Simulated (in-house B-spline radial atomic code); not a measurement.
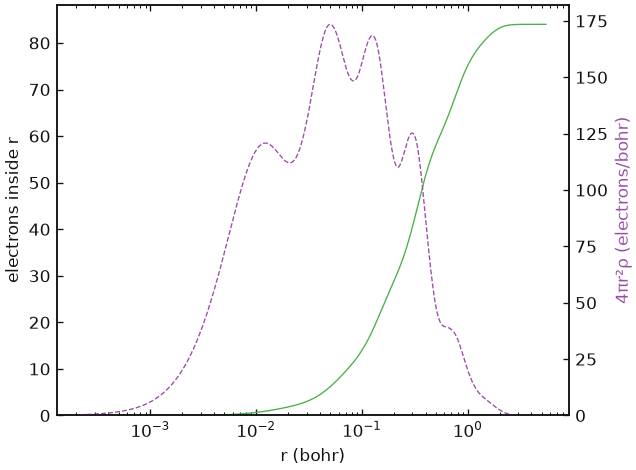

Np⁹⁺ (Z = 93, 84 electrons) in the configuration [Xe] 4f14 5d10 5f1 6s2 6p3 (high spin). Theory: non-relativistic PBE, spin-polarised, spherical fractional occupations, point nucleus, basis-set limit (computed with an in-house B-spline radial code).

```
Z = 93
electrons = 84.0
configuration = [Xe] 4f14 5d10 5f1 6s2 6p3
hamiltonian = nr
method = pbe,pbe
spin_polarised = True
```

Launched within a batch that task.json describes:
```bash
python run_scf.py task.json out
```

The plot shows the number of electrons inside radius r (solid) and the radial density 4πr²ρ (dashed).

Describe it and give its main numbers.

The count levels off at 84 electrons. Half of them lie within 0.312 bohr, 90 % within 1.02 bohr and 99 % within 1.98 bohr. The radial density has minima at 0.021, 0.083 and 0.22 bohr, where the count stands at 1.9, 11.5 and 30.9; these part the shells that the density resolves.

Timing: the run behind this took 0.24 s of wall time on one thread (processor not recorded).
